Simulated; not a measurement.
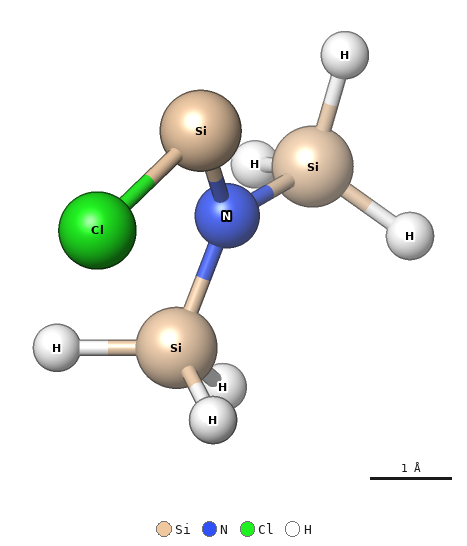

The structure (ball-and-stick view, seen at a tilt). Bond lengths as drawn: Cl–Si 2.11 Å, H–Si 1.48 to 1.49 Å and N–Si 1.72 to 1.76 Å.

**Si3NH6Cl (charge +1): single-point calculation**

The run: single-point calculation of Si3NH6Cl, charge +1, multiplicity 2. Method and program: UKS wB97X-D/x2c-TZVPPall.

The geometry comes from this level: PBE0-D4/def2-TZVP.

## Input
```yaml
crystal:
  periodic: [false, false, false]
  atoms:
    - {symbol: Si, position_ang: [-1.347035, -0.201173, 0.399523]}
    - {symbol: N, position_ang: [0.169350, 0.232462, -0.385834]}
    - {symbol: Si, position_ang: [1.646201, -0.311804, 0.389741]}
    - {symbol: Si, position_ang: [0.332605, 1.138267, -1.842438]}
    - {symbol: Cl, position_ang: [-1.700603, 1.493313, -2.289360]}
    - {symbol: H, position_ang: [-0.959469, -0.972019, 1.613489]}
    - {symbol: H, position_ang: [-2.100121, 1.003285, 0.817086]}
    - {symbol: H, position_ang: [-2.176206, -1.064742, -0.471693]}
    - {symbol: H, position_ang: [1.750168, 0.252378, 1.758661]}
    - {symbol: H, position_ang: [2.780202, 0.166442, -0.442648]}
    - {symbol: H, position_ang: [1.670307, -1.793508, 0.473971]}
basis:
  gaussian: {orbitals: x2c-TZVPPall}
total_charge: 1
magnetization: {spin_polarized: true, initial_magnetization: 1}
hamiltonian: {xc: {name: wB97X-D}}
accuracy: high
output: {forces: true}
```

Run on 4 threads of Arm Neoverse V2, 23 GiB of memory available, shared host.

Run as:
```bash
dft run in.yaml --threads 4 --pin off --events-out ev --progress --plain --max-ram 10444MiB
```

## Output
```
Error: YAML parse error: error: line 19 column 19: hamiltonian.xc: no functional is named "wB97X-D"; the names, which are not case-sensitive, are SVWN5, SPW92, PBE, PBE0, PBEsol, revPBE, revPBE0, RPBE, rPW86-PBE, HSE06, wPBEh, LC-wPBE, HISS, HF, BLYP, B3LYP, B3LYP5, BHLYP, CAM-B3LYP, r2SCAN, r2SCANh, r2SCAN0, r2SCAN50, B97, wB97, wB97X, wB97X-V, B97M-V, wB97M-V, B2PLYP, B2GP-PLYP, PBE0-DH, PBE-QIDH
  --> <input>:19:19
   |
17 | total_charge: 1
18 | magnetization: {spin_polarized: true, initial_magnetization: 1}
19 | hamiltonian: {xc: {name: wB97X-D}}
   |                   ^ hamiltonian.xc: no functional is named "wB97X-D"; the names, which are not case-sensitive, are SVWN5, SPW92, PBE, PBE0, PBEsol, revPBE, revPBE0, RPBE, rPW86-PBE, HSE06, wPBEh, LC-wPBE, HISS, HF, BLYP, B3LYP, B3LYP5, BHLYP, CAM-B3LYP, r2SCAN, r2SCANh, r2SCAN0, r2SCAN50, B97, wB97, wB97X, wB97X-V, B97M-V, wB97M-V, B2PLYP, B2GP-PLYP, PBE0-DH, PBE-QIDH
20 | accuracy: high
21 | output: {forces: true}
   |
```

## What the run reported

```csv
quantity,value
outcome,refused by the program
```

A setting was made wrong on purpose: method. The program refused the input: “YAML parse error: error: line 19 column 19: hamiltonian.xc: no functional is named "wB97X-D" …”

Time and hardware: the run behind this (11 atoms in its input) lasted 0.05 s of wall time on 4 threads of Arm Neoverse V2. The machine was shared with other jobs. The program was a development build.
